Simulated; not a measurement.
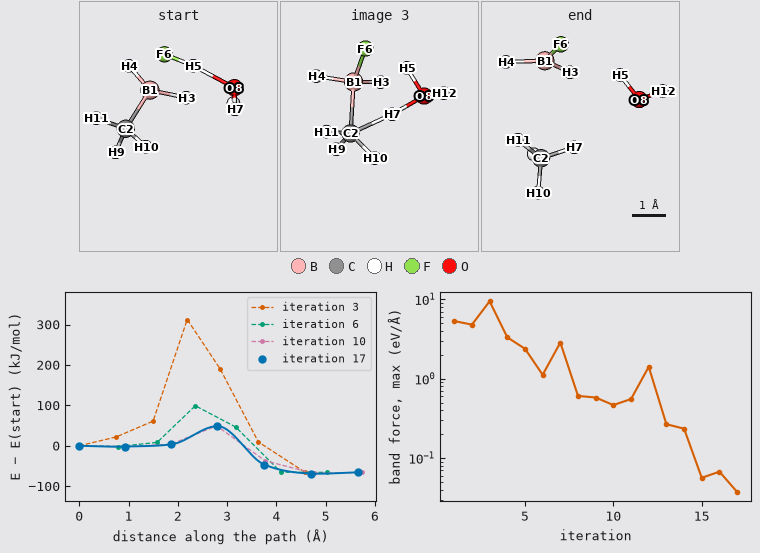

NEB run on CH8BFO. Images are numbered from 0 (start) to 6 (end). The plot follows the band through its iterations. A ball-and-stick model, seen at a tilt.

Method: RKS PBE0-D4/def2-SVP. Settings: 5 movable images; climbing image.

Q: Did the band converge, and can the barrier be trusted?

A: The run is converged, with reservations. The band converged in 17 iterations. The largest component of the band force went from 5.3 to 0.037 eV/Å. The climbing image converged on the top of the path. The largest force component is 0.30 eV/Å at the start and 0.32 eV/Å at the end; unless such forces sit on atoms held in place, that end is no minimum, and the barrier measured from it can be far off. The first iteration put the highest image at 538.7 kJ/mol. The highest point, image 3, lies 48.5 kJ/mol above the start and 114.2 kJ/mol above the end; the end is at −65.7 kJ/mol relative to the start. Image 5 lies below both ends, at −68.7 kJ/mol, so an end isn't at the bottom of its valley.

Timing: the run behind this (12 atoms in its input) took 1.8 min of wall time on 4 threads of Arm Neoverse V2. Launch command: `dft run in.yaml --threads 4 --pin off --events-out ev --progress --plain --max-ram 9574MiB`. The host was shared with other jobs. The program was a development build.
